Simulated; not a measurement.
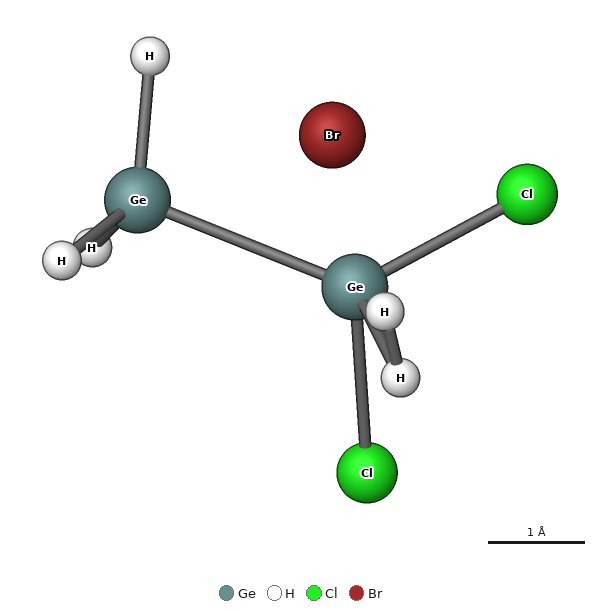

**Figure 1.** The starting structure (ball-and-stick view, seen at a tilt). Sticks mark near contacts. Bond lengths as drawn: Cl–Ge 2.12 to 2.18 Å, Ge–Ge 2.47 Å, Ge–H 1.52 to 1.82 Å and H–H 0.83 Å.

Molecular dynamics of Ge₂H₅BrCl₂ (part 1 of 3)

The run: molecular dynamics of Ge₂H₅BrCl₂. Method and program: RHF/def2-SVP.

It belongs to a series of runs on one base structure; here: dynamics from the highest image of the converged band.

The input:
```yaml
crystal:
  periodic: [false, false, false]
  atoms:
    - { symbol: Ge, position_ang: [-0.20455, -0.013815, -0.119856] }
    - { symbol: H, position_ang: [-0.042565, 0.311511, 1.667517] }
    - { symbol: Cl, position_ang: [1.968908, -0.18373, -0.016885] }
    - { symbol: Cl, position_ang: [-0.545303, 1.925872, -0.910653] }
    - { symbol: Ge, position_ang: [-1.197775, -2.128069, -0.911961] }
    - { symbol: H, position_ang: [-1.307457, -3.011788, 0.319078] }
    - { symbol: H, position_ang: [-2.508522, -1.765847, -1.583445] }
    - { symbol: H, position_ang: [-0.16113, -2.670483, -1.902119] }
    - { symbol: Br, position_ang: [-2.855107, -0.006696, 1.311047] }
    - { symbol: H, position_ang: [-0.874797, 0.253444, 1.698275] }
basis:
  gaussian: { orbitals: def2-SVP }
hamiltonian:
  xc: hf
md:
  timestep: 0.5
  n_steps: 200
  ensemble: nve
  temperature: 300.0
  initial_velocities: maxwell_boltzmann
  seed: 2202
```

Machine: 4 threads of Arm Neoverse V2, 24 GiB of memory available, shared host.

Run as:
```bash
dft run input.yaml --threads 4 --pin off --max-ram 5120MiB --backend cpu --events-out ev --progress --plain --runs-dir out
```

What the program printed:
```
Engine: dft, aarch64-unknown-linux-gnu
Functional definition: HF
  exchange = exact_x
  correlation = 0
1618 factors; integrals over basis functions are off by at most 3.4e-4 eV
mean field evaluation 1: about -207999.4007 eV, gradient 2.8e1 eV
mean field evaluation 2: about -207999.4367 eV, gradient 2.8e1 eV
mean field evaluation 4: about -208002.2622 eV, gradient 2.9e0 eV
mean field evaluation 8: about -208002.2989 eV, gradient 4.3e-4 eV
mean field -208002.29890048 eV, -7643.9434955708 hartree, gradient 1.5e-5 eV, S^2 0.000000; 0 other end points of the search recorded, 0 dependent functions left out
the calculation of the forces begins
reference -208002.29890048 eV, -7643.9434955708 hartree; 69, 69 occupied and 88, 88 virtual orbitals, 1618 factors
md step     0: t =     0.00 fs  T =   300.0 K  F+E_penalty+E_count = -208002.29890048 eV  E_kin = 0.310224 eV  conserved = -208001.98867649 eV  (35 SCF iters)
these checks for a lower state are left out or cut short: starts, cluster_reference, orbital_swaps, neighbouring_geometries, increment
1618 factors; integrals over basis functions are off by at most 3.4e-4 eV
mean field evaluation 16: about -208002.2951 eV, gradient 1.1e-3 eV
mean field -208002.29511387 eV, -7643.9433564154 hartree, gradient 2.9e-5 eV, S^2 0.000000; 0 other end points of the search recorded, 0 dependent functions left out
the calculation of the forces begins
reference -208002.29511387 eV, -7643.9433564154 hartree; 69, 69 occupied and 88, 88 virtual orbitals, 1618 factors
md step     1: t =     0.50 fs  T =   296.4 K  F+E_penalty+E_count = -208002.29511387 eV  E_kin = 0.306453 eV  conserved = -208001.98866086 eV  (35 SCF iters)
[... from here on the SCF iterations and repeated set-up lines of each step are left out, up to the last step ...]
md step     2: t =     1.00 fs  T =   285.8 K  F+E_penalty+E_count = -208002.28406751 eV  E_kin = 0.295495 eV  conserved = -208001.98857240 eV  (35 SCF iters)
md step     3: t =     1.50 fs  T =   269.6 K  F+E_penalty+E_count = -208002.26723322 eV  E_kin = 0.278812 eV  conserved = -208001.98842122 eV  (35 SCF iters)
md step     4: t =     2.00 fs  T =   250.3 K  F+E_penalty+E_count = -208002.24704657 eV  E_kin = 0.258811 eV  conserved = -208001.98823549 eV  (35 SCF iters)
md step     5: t =     2.50 fs  T =   230.6 K  F+E_penalty+E_count = -208002.22646486 eV  E_kin = 0.238410 eV  conserved = -208001.98805509 eV  (35 SCF iters)
md step     6: t =     3.00 fs  T =   213.1 K  F+E_penalty+E_count = -208002.20833346 eV  E_kin = 0.220410 eV  conserved = -208001.98792328 eV  (30 SCF iters)
md step     7: t =     3.50 fs  T =   200.0 K  F+E_penalty+E_count = -208002.19472262 eV  E_kin = 0.206852 eV  conserved = -208001.98787073 eV  (30 SCF iters)
md step     8: t =     4.00 fs  T =   192.0 K  F+E_penalty+E_count = -208002.18645807 eV  E_kin = 0.198553 eV  conserved = -208001.98790497 eV  (29 SCF iters)
md step     9: t =     4.50 fs  T =   188.6 K  F+E_penalty+E_count = -208002.18300988 eV  E_kin = 0.195003 eV  conserved = -208001.98800717 eV  (29 SCF iters)
md step    10: t =     5.00 fs  T =   188.2 K  F+E_penalty+E_count = -208002.18277601 eV  E_kin = 0.194636 eV  conserved = -208001.98814011 eV  (29 SCF iters)
md step    11: t =     5.50 fs  T =   188.9 K  F+E_penalty+E_count = -208002.18364399 eV  E_kin = 0.195380 eV  conserved = -208001.98826381 eV  (30 SCF iters)
md step    12: t =     6.00 fs  T =   188.8 K  F+E_penalty+E_count = -208002.18361897 eV  E_kin = 0.195273 eV  conserved = -208001.98834597 eV  (36 SCF iters)
md step    13: t =     6.50 fs  T =   186.6 K  F+E_penalty+E_count = -208002.18133066 eV  E_kin = 0.192960 eV  conserved = -208001.98837064 eV  (36 SCF iters)
md step    14: t =     7.00 fs  T =   181.8 K  F+E_penalty+E_count = -208002.17629978 eV  E_kin = 0.187962 eV  conserved = -208001.98833767 eV  (36 SCF iters)
md step    15: t =     7.50 fs  T =   174.7 K  F+E_penalty+E_count = -208002.16895580 eV  E_kin = 0.180697 eV  conserved = -208001.98825910 eV  (36 SCF iters)
md step    16: t =     8.00 fs  T =   166.6 K  F+E_penalty+E_count = -208002.16046302 eV  E_kin = 0.172310 eV  conserved = -208001.98815289 eV  (30 SCF iters)
md step    17: t =     8.50 fs  T =   159.0 K  F+E_penalty+E_count = -208002.15244426 eV  E_kin = 0.164406 eV  conserved = -208001.98803848 eV  (30 SCF iters)
md step    18: t =     9.00 fs  T =   153.5 K  F+E_penalty+E_count = -208002.14667962 eV  E_kin = 0.158748 eV  conserved = -208001.98793212 eV  (30 SCF iters)
md step    19: t =     9.50 fs  T =   151.8 K  F+E_penalty+E_count = -208002.14484095 eV  E_kin = 0.156995 eV  conserved = -208001.98784605 eV  (29 SCF iters)
md step    20: t =    10.00 fs  T =   155.2 K  F+E_penalty+E_count = -208002.14828985 eV  E_kin = 0.160502 eV  conserved = -208001.98778778 eV  (29 SCF iters)
md step    21: t =    10.50 fs  T =   164.6 K  F+E_penalty+E_count = -208002.15795125 eV  E_kin = 0.170191 eV  conserved = -208001.98776009 eV  (36 SCF iters)
md step    22: t =    11.00 fs  T =   180.4 K  F+E_penalty+E_count = -208002.17426205 eV  E_kin = 0.186500 eV  conserved = -208001.98776192 eV  (36 SCF iters)
md step    23: t =    11.50 fs  T =   202.5 K  F+E_penalty+E_count = -208002.19718710 eV  E_kin = 0.209399 eV  conserved = -208001.98778817 eV  (36 SCF iters)
md step    24: t =    12.00 fs  T =   230.6 K  F+E_penalty+E_count = -208002.22629979 eV  E_kin = 0.238470 eV  conserved = -208001.98782994 eV  (35 SCF iters)
md step    25: t =    12.50 fs  T =   264.1 K  F+E_penalty+E_count = -208002.26092662 eV  E_kin = 0.273051 eV  conserved = -208001.98787563 eV  (35 SCF iters)
md step    26: t =    13.00 fs  T =   302.1 K  F+E_penalty+E_count = -208002.30035024 eV  E_kin = 0.312442 eV  conserved = -208001.98790861 eV  (35 SCF iters)
md step    27: t =    13.50 fs  T =   344.4 K  F+E_penalty+E_count = -208002.34407560 eV  E_kin = 0.356163 eV  conserved = -208001.98791289 eV  (36 SCF iters)
md step    28: t =    14.00 fs  T =   390.9 K  F+E_penalty+E_count = -208002.39211658 eV  E_kin = 0.404242 eV  conserved = -208001.98787478 eV  (35 SCF iters)
md step    29: t =    14.50 fs  T =   442.4 K  F+E_penalty+E_count = -208002.44523858 eV  E_kin = 0.457445 eV  conserved = -208001.98779378 eV  (35 SCF iters)
md step    30: t =    15.00 fs  T =   500.3 K  F+E_penalty+E_count = -208002.50500537 eV  E_kin = 0.517304 eV  conserved = -208001.98770135 eV  (34 SCF iters)
md step    31: t =    15.50 fs  T =   566.4 K  F+E_penalty+E_count = -208002.57337557 eV  E_kin = 0.585693 eV  conserved = -208001.98768230 eV  (34 SCF iters)
md step    32: t =    16.00 fs  T =   641.7 K  F+E_penalty+E_count = -208002.65151765 eV  E_kin = 0.663620 eV  conserved = -208001.98789788 eV  (34 SCF iters)
md step    33: t =    16.50 fs  T =   724.3 K  F+E_penalty+E_count = -208002.73753828 eV  E_kin = 0.748948 eV  conserved = -208001.98858997 eV  (34 SCF iters)
md step    34: t =    17.00 fs  T =   805.7 K  F+E_penalty+E_count = -208002.82317930 eV  E_kin = 0.833175 eV  conserved = -208001.99000454 eV  (34 SCF iters)
md step    35: t =    17.50 fs  T =   868.9 K  F+E_penalty+E_count = -208002.89065321 eV  E_kin = 0.898464 eV  conserved = -208001.99218904 eV  (34 SCF iters)
md step    36: t =    18.00 fs  T =   887.8 K  F+E_penalty+E_count = -208002.91271709 eV  E_kin = 0.918077 eV  conserved = -208001.99463962 eV  (34 SCF iters)
md step    37: t =    18.50 fs  T =   836.5 K  F+E_penalty+E_count = -208002.86100627 eV  E_kin = 0.864999 eV  conserved = -208001.99600749 eV  (34 SCF iters)
md step    38: t =    19.00 fs  T =   707.4 K  F+E_penalty+E_count = -208002.72602733 eV  E_kin = 0.731519 eV  conserved = -208001.99450797 eV  (34 SCF iters)
md step    39: t =    19.50 fs  T =   533.4 K  F+E_penalty+E_count = -208002.54131710 eV  E_kin = 0.551628 eV  conserved = -208001.98968902 eV  (34 SCF iters)
md step    40: t =    20.00 fs  T =   388.3 K  F+E_penalty+E_count = -208002.38594779 eV  E_kin = 0.401562 eV  conserved = -208001.98438549 eV  (34 SCF iters)
md step    41: t =    20.50 fs  T =   346.3 K  F+E_penalty+E_count = -208002.34112692 eV  E_kin = 0.358074 eV  conserved = -208001.98305335 eV  (35 SCF iters)
md step    42: t =    21.00 fs  T =   426.1 K  F+E_penalty+E_count = -208002.42734545 eV  E_kin = 0.440669 eV  conserved = -208001.98667637 eV  (35 SCF iters)
md step    43: t =    21.50 fs  T =   579.3 K  F+E_penalty+E_count = -208002.59073327 eV  E_kin = 0.599082 eV  conserved = -208001.99165151 eV  (34 SCF iters)
md step    44: t =    22.00 fs  T =   733.5 K  F+E_penalty+E_count = -208002.75295455 eV  E_kin = 0.758474 eV  conserved = -208001.99448031 eV  (34 SCF iters)
md step    45: t =    22.50 fs  T =   839.8 K  F+E_penalty+E_count = -208002.86309098 eV  E_kin = 0.868431 eV  conserved = -208001.99465965 eV  (34 SCF iters)
md step    46: t =    23.00 fs  T =   885.5 K  F+E_penalty+E_count = -208002.90910862 eV  E_kin = 0.915690 eV  conserved = -208001.99341830 eV  (34 SCF iters)
md step    47: t =    23.50 fs  T =   880.5 K  F+E_penalty+E_count = -208002.90239229 eV  E_kin = 0.910499 eV  conserved = -208001.99189343 eV  (34 SCF iters)
md step    48: t =    24.00 fs  T =   841.7 K  F+E_penalty+E_count = -208002.86099119 eV  E_kin = 0.870374 eV  conserved = -208001.99061769 eV  (34 SCF iters)
md step    49: t =    24.50 fs  T =   784.6 K  F+E_penalty+E_count = -208002.80102218 eV  E_kin = 0.811340 eV  conserved = -208001.98968213 eV  (34 SCF iters)
md step    50: t =    25.00 fs  T =   720.9 K  F+E_penalty+E_count = -208002.73448858 eV  E_kin = 0.745455 eV  conserved = -208001.98903332 eV  (35 SCF iters)
md step    51: t =    25.50 fs  T =   658.6 K  F+E_penalty+E_count = -208002.66968256 eV  E_kin = 0.681089 eV  conserved = -208001.98859306 eV  (35 SCF iters)
md step    52: t =    26.00 fs  T =   603.3 K  F+E_penalty+E_count = -208002.61215840 eV  E_kin = 0.623861 eV  conserved = -208001.98829738 eV  (35 SCF iters)
md step    53: t =    26.50 fs  T =   558.5 K  F+E_penalty+E_count = -208002.56560814 eV  E_kin = 0.577513 eV  conserved = -208001.98809483 eV  (35 SCF iters)
md step    54: t =    27.00 fs  T =   526.7 K  F+E_penalty+E_count = -208002.53258021 eV  E_kin = 0.544640 eV  conserved = -208001.98794021 eV  (36 SCF iters)
md step    55: t =    27.50 fs  T =   509.9 K  F+E_penalty+E_count = -208002.51508821 eV  E_kin = 0.527289 eV  conserved = -208001.98779907 eV  (36 SCF iters)
md step    56: t =    28.00 fs  T =   510.1 K  F+E_penalty+E_count = -208002.51509528 eV  E_kin = 0.527446 eV  conserved = -208001.98764956 eV  (36 SCF iters)
md step    57: t =    28.50 fs  T =   529.3 K  F+E_penalty+E_count = -208002.53481304 eV  E_kin = 0.547317 eV  conserved = -208001.98749563 eV  (35 SCF iters)
md step    58: t =    29.00 fs  T =   569.8 K  F+E_penalty+E_count = -208002.57664243 eV  E_kin = 0.589261 eV  conserved = -208001.98738100 eV  (35 SCF iters)
md step    59: t =    29.50 fs  T =   633.5 K  F+E_penalty+E_count = -208002.64252561 eV  E_kin = 0.655115 eV  conserved = -208001.98741044 eV  (35 SCF iters)
md step    60: t =    30.00 fs  T =   720.1 K  F+E_penalty+E_count = -208002.73244569 eV  E_kin = 0.744693 eV  conserved = -208001.98775302 eV  (35 SCF iters)
md step    61: t =    30.50 fs  T =   825.3 K  F+E_penalty+E_count = -208002.84203991 eV  E_kin = 0.853430 eV  conserved = -208001.98861025 eV  (34 SCF iters)
md step    62: t =    31.00 fs  T =   937.8 K  F+E_penalty+E_count = -208002.95988309 eV  E_kin = 0.969781 eV  conserved = -208001.99010198 eV  (33 SCF iters)
md step    63: t =    31.50 fs  T =  1038.7 K  F+E_penalty+E_count = -208003.06614995 eV  E_kin = 1.074088 eV  conserved = -208001.99206173 eV  (35 SCF iters)
md step    64: t =    32.00 fs  T =  1104.3 K  F+E_penalty+E_count = -208003.13570853 eV  E_kin = 1.141922 eV  conserved = -208001.99378665 eV  (33 SCF iters)
md step    65: t =    32.50 fs  T =  1116.9 K  F+E_penalty+E_count = -208003.14901953 eV  E_kin = 1.155008 eV  conserved = -208001.99401108 eV  (34 SCF iters)
md step    66: t =    33.00 fs  T =  1081.8 K  F+E_penalty+E_count = -208003.11031650 eV  E_kin = 1.118678 eV  conserved = -208001.99163850 eV  (34 SCF iters)
md step    67: t =    33.50 fs  T =  1038.5 K  F+E_penalty+E_count = -208003.06131930 eV  E_kin = 1.073921 eV  conserved = -208001.98739845 eV  (34 SCF iters)
md step    68: t =    34.00 fs  T =  1047.3 K  F+E_penalty+E_count = -208003.06763911 eV  E_kin = 1.083030 eV  conserved = -208001.98460872 eV  (34 SCF iters)
md step    69: t =    34.50 fs  T =  1145.2 K  F+E_penalty+E_count = -208003.17065114 eV  E_kin = 1.184256 eV  conserved = -208001.98639535 eV  (34 SCF iters)
md step    70: t =    35.00 fs  T =  1308.3 K  F+E_penalty+E_count = -208003.34471585 eV  E_kin = 1.352890 eV  conserved = -208001.99182613 eV  (34 SCF iters)
md step    71: t =    35.50 fs  T =  1463.6 K  F+E_penalty+E_count = -208003.51039840 eV  E_kin = 1.513506 eV  conserved = -208001.99689204 eV  (34 SCF iters)
md step    72: t =    36.00 fs  T =  1539.9 K  F+E_penalty+E_count = -208003.59104154 eV  E_kin = 1.592362 eV  conserved = -208001.99868002 eV  (34 SCF iters)
md step    73: t =    36.50 fs  T =  1508.1 K  F+E_penalty+E_count = -208003.55647055 eV  E_kin = 1.559453 eV  conserved = -208001.99701769 eV  (34 SCF iters)
md step    74: t =    37.00 fs  T =  1387.7 K  F+E_penalty+E_count = -208003.42828728 eV  E_kin = 1.434960 eV  conserved = -208001.99332711 eV  (33 SCF iters)
md step    75: t =    37.50 fs  T =  1228.6 K  F+E_penalty+E_count = -208003.25986272 eV  E_kin = 1.270440 eV  conserved = -208001.98942253 eV  (35 SCF iters)
md step    76: t =    38.00 fs  T =  1085.1 K  F+E_penalty+E_count = -208003.10894590 eV  E_kin = 1.122126 eV  conserved = -208001.98681980 eV  (36 SCF iters)
md step    77: t =    38.50 fs  T =   994.3 K  F+E_penalty+E_count = -208003.01438492 eV  E_kin = 1.028180 eV  conserved = -208001.98620494 eV  (36 SCF iters)
md step    78: t =    39.00 fs  T =   965.4 K  F+E_penalty+E_count = -208002.98549484 eV  E_kin = 0.998328 eV  conserved = -208001.98716725 eV  (35 SCF iters)
md step    79: t =    39.50 fs  T =   985.3 K  F+E_penalty+E_count = -208003.00749386 eV  E_kin = 1.018841 eV  conserved = -208001.98865271 eV  (35 SCF iters)
md step    80: t =    40.00 fs  T =  1031.7 K  F+E_penalty+E_count = -208003.05661814 eV  E_kin = 1.066855 eV  conserved = -208001.98976316 eV  (36 SCF iters)
md step    81: t =    40.50 fs  T =  1086.5 K  F+E_penalty+E_count = -208003.11373064 eV  E_kin = 1.123571 eV  conserved = -208001.99015987 eV  (35 SCF iters)
md step    82: t =    41.00 fs  T =  1141.1 K  F+E_penalty+E_count = -208003.16997337 eV  E_kin = 1.179986 eV  conserved = -208001.98998782 eV  (36 SCF iters)
md step    83: t =    41.50 fs  T =  1194.8 K  F+E_penalty+E_count = -208003.22516239 eV  E_kin = 1.235550 eV  conserved = -208001.98961286 eV  (35 SCF iters)
md step    84: t =    42.00 fs  T =  1250.8 K  F+E_penalty+E_count = -208003.28281550 eV  E_kin = 1.293449 eV  conserved = -208001.98936687 eV  (36 SCF iters)
md step    85: t =    42.50 fs  T =  1311.0 K  F+E_penalty+E_count = -208003.34514957 eV  E_kin = 1.355651 eV  conserved = -208001.98949884 eV  (35 SCF iters)
md step    86: t =    43.00 fs  T =  1372.4 K  F+E_penalty+E_count = -208003.40930401 eV  E_kin = 1.419149 eV  conserved = -208001.99015532 eV  (35 SCF iters)
md step    87: t =    43.50 fs  T =  1425.3 K  F+E_penalty+E_count = -208003.46520086 eV  E_kin = 1.473845 eV  conserved = -208001.99135629 eV  (35 SCF iters)
md step    88: t =    44.00 fs  T =  1453.1 K  F+E_penalty+E_count = -208003.49556206 eV  E_kin = 1.502672 eV  conserved = -208001.99289051 eV  (35 SCF iters)
md step    89: t =    44.50 fs  T =  1436.5 K  F+E_penalty+E_count = -208003.47962114 eV  E_kin = 1.485476 eV  conserved = -208001.99414488 eV  (34 SCF iters)
md step    90: t =    45.00 fs  T =  1362.3 K  F+E_penalty+E_count = -208003.40280463 eV  E_kin = 1.408776 eV  conserved = -208001.99402874 eV  (34 SCF iters)
md step    91: t =    45.50 fs  T =  1239.0 K  F+E_penalty+E_count = -208003.27265927 eV  E_kin = 1.281203 eV  conserved = -208001.99145628 eV  (34 SCF iters)
md step    92: t =    46.00 fs  T =  1108.5 K  F+E_penalty+E_count = -208003.13294898 eV  E_kin = 1.146241 eV  conserved = -208001.98670797 eV  (34 SCF iters)
md step    93: t =    46.50 fs  T =  1038.7 K  F+E_penalty+E_count = -208003.05662681 eV  E_kin = 1.074095 eV  conserved = -208001.98253135 eV  (35 SCF iters)
md step    94: t =    47.00 fs  T =  1085.7 K  F+E_penalty+E_count = -208003.10510596 eV  E_kin = 1.122731 eV  conserved = -208001.98237533 eV  (35 SCF iters)
md step    95: t =    47.50 fs  T =  1251.1 K  F+E_penalty+E_count = -208003.28034205 eV  E_kin = 1.293755 eV  conserved = -208001.98658705 eV  (34 SCF iters)
md step    96: t =    48.00 fs  T =  1477.7 K  F+E_penalty+E_count = -208003.52007469 eV  E_kin = 1.528055 eV  conserved = -208001.99201969 eV  (34 SCF iters)
md step    97: t =    48.50 fs  T =  1688.1 K  F+E_penalty+E_count = -208003.74134147 eV  E_kin = 1.745675 eV  conserved = -208001.99566600 eV  (34 SCF iters)
md step    98: t =    49.00 fs  T =  1825.5 K  F+E_penalty+E_count = -208003.88463556 eV  E_kin = 1.887760 eV  conserved = -208001.99687532 eV  (34 SCF iters)
md step    99: t =    49.50 fs  T =  1866.4 K  F+E_penalty+E_count = -208003.92650324 eV  E_kin = 1.930017 eV  conserved = -208001.99648619 eV  (34 SCF iters)
md step   100: t =    50.00 fs  T =  1812.5 K  F+E_penalty+E_count = -208003.86966849 eV  E_kin = 1.874308 eV  conserved = -208001.99536043 eV  (34 SCF iters)
md step   101: t =    50.50 fs  T =  1679.9 K  F+E_penalty+E_count = -208003.73095343 eV  E_kin = 1.737176 eV  conserved = -208001.99377759 eV  (36 SCF iters)
md step   102: t =    51.00 fs  T =  1493.8 K  F+E_penalty+E_count = -208003.53633121 eV  E_kin = 1.544685 eV  conserved = -208001.99164661 eV  (33 SCF iters)
md step   103: t =    51.50 fs  T =  1288.3 K  F+E_penalty+E_count = -208003.32117287 eV  E_kin = 1.332221 eV  conserved = -208001.98895198 eV  (40 SCF iters)
md step   104: t =    52.00 fs  T =  1105.3 K  F+E_penalty+E_count = -208003.12917332 eV  E_kin = 1.142991 eV  conserved = -208001.98618195 eV  (39 SCF iters)
md step   105: t =    52.50 fs  T =   986.2 K  F+E_penalty+E_count = -208003.00413255 eV  E_kin = 1.019838 eV  conserved = -208001.98429485 eV  (62 SCF iters)
```

Cost: the run behind this (10 atoms in its input) needed 11 min of wall time on 4 threads of Arm Neoverse V2. The machine was shared with other jobs. The program was a development build.
